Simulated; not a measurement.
```
CELL_PARAMETERS angstrom
5.64002 0.00000 0.00000
0.00000 0.00000 -5.64002
0.00000 5.64002 0.00000
ATOMIC_POSITIONS crystal
Bi 0.75000 0.75000 0.25000
Bi 0.25000 0.75000 0.75000
Bi 0.25000 0.25000 0.25000
Bi 0.75000 0.25000 0.75000
H 0.14511 0.85489 0.35489
H 0.64511 0.85489 0.85489
H 0.64511 0.35489 0.35489
H 0.14511 0.35489 0.85489
H 0.35489 0.64511 0.35489
H 0.85489 0.64511 0.85489
H 0.85489 0.14511 0.35489
H 0.35489 0.14511 0.85489
H 0.35489 0.85489 0.14511
H 0.85489 0.85489 0.64511
H 0.85489 0.35489 0.14511
H 0.35489 0.35489 0.64511
H 0.14511 0.64511 0.14511
H 0.64511 0.64511 0.64511
H 0.64511 0.14511 0.14511
H 0.14511 0.14511 0.64511
```

Space group F-43m; a structure generated by program, which may or may not match a known phase; computed without spin polarisation.

Computed with an electronic-structure code, DFT PBE, scalar-relativistic, plane waves, PAW.

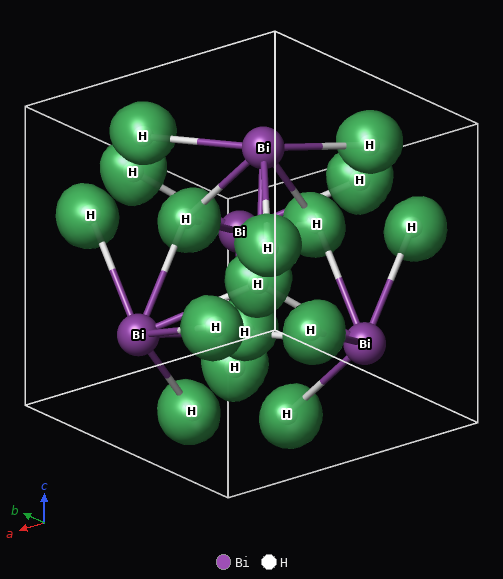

BiH$_{4}$. Isosurface of the electron localisation function at 0.8 (green), seen at an oblique angle. Only the valence region is drawn (cores and ρ < 0.01 e/Å³ removed). Sticks mark near contacts.

Core electrons are frozen (PAW), and the valence fields are smoothed inside the atomic spheres.

Question: Describe the localisation domains.

Answer: At this value the surface marks out 16 regions around hydrogen nuclei, counted in one cell of 20 atoms. Any copies at cell faces, edges or corners count once.

Values along some short contacts:
Bi–H (2.38 Å): the ELF climbs to about 1 towards the hydrogen.

Question: Which way does charge flow, and how much by Bader's partition?

Answer: Electrons move from Bi towards H. Bader charges: Bi +0.81 and H −0.20 e.

The PBE single point behind this (5 atoms in its input) took 37 s on one thread of Arm Neoverse V1, with a peak memory of 0.35 GiB. Launch command: `dft run input.yaml --threads 1 --pin off --max-ram 2048MiB --backend cpu --events-out ev --progress --plain --runs-dir out`. The host was shared with other jobs. The program was a development build.
